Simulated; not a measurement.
```xyz
9

B    -1.7302    0.5011    0.6598
O    -0.7020   -0.3537    0.4760
Si    0.8544   -0.2101   -0.1503
O     0.9724   -1.0459   -1.5735
H    -2.7642    0.0635    1.1085
H    -1.6069    1.6772    0.3843
H     1.1420    1.2062   -0.4723
H     1.7517   -0.7694    0.8932
H     0.9051   -2.0080   -1.5457
```

Computed with RKS B3LYP/def2-SVP.

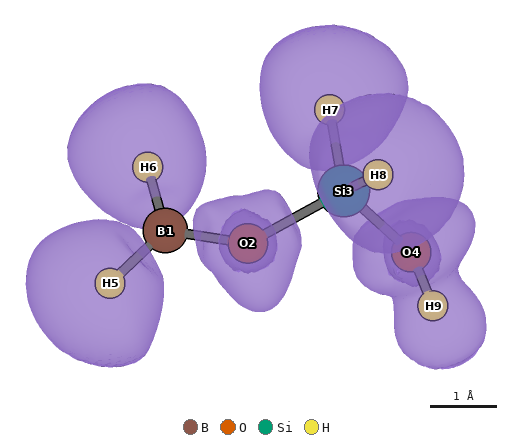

BH5O2Si. Isosurface of the electron localisation function at 0.75 (purple), seen across its widest extent. Core shells and regions of very low density are left out.

Identify the bonds, lone pairs and shells in this picture.

Answer. The ELF exceeds this value in four regions around hydrogen nuclei, one region on O in which the atom's valence shell and bonds are merged and one joined region spread over several atoms (H, O), in which their bonds and any lone pairs are merged.

Values along some short contacts:
B–O (1.35 Å): the ELF peaks at about 0.90 between the atoms, as expected for a polar covalent bond. Si–O (1.65 Å): the ELF peaks at about 0.90 between the atoms (a polar covalent bond).

The B3LYP/def2-SVP relaxation behind this (9 atoms in its input) needed 69 s (wall time) on one thread of Arm Neoverse V1. Command: `dft run input.yaml --threads 1 --pin off --max-ram 2048MiB --backend cpu --events-out ev --progress --plain --runs-dir out`. The host was shared with other jobs. The program was a development build.
